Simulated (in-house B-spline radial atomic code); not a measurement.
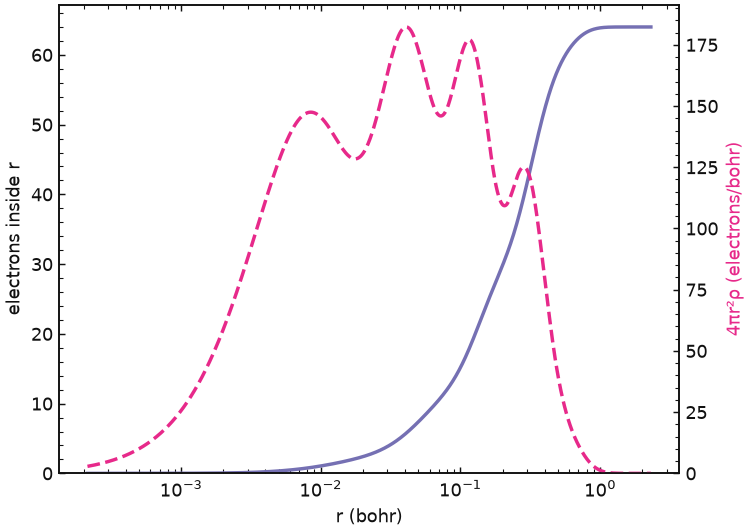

Pu³⁰⁺ (Z = 94, 64 electrons) in the configuration [Kr] 4d10 4f14 5s2 5p2 (open shells shared over both j by 2j + 1). Method: Dirac-Hartree-Fock, average of configuration, Fermi nucleus, basis-set limit; computed with an in-house B-spline radial code.

The plot shows the number of electrons inside radius r (solid) and the radial density 4πr²ρ (dashed).

Question: Read the plot.

Answer: The count levels off at 64 electrons. Half of them lie within 0.220 bohr, 90 % within 0.492 bohr and 99 % within 0.820 bohr. The radial density has minima at 0.018, 0.072 and 0.21 bohr, where the count stands at 2.1, 10.9 and 30.6; these part the shells that the density resolves.

Time and hardware: a run of the calculation behind this took 1.2 s of wall time on one thread (processor not recorded).
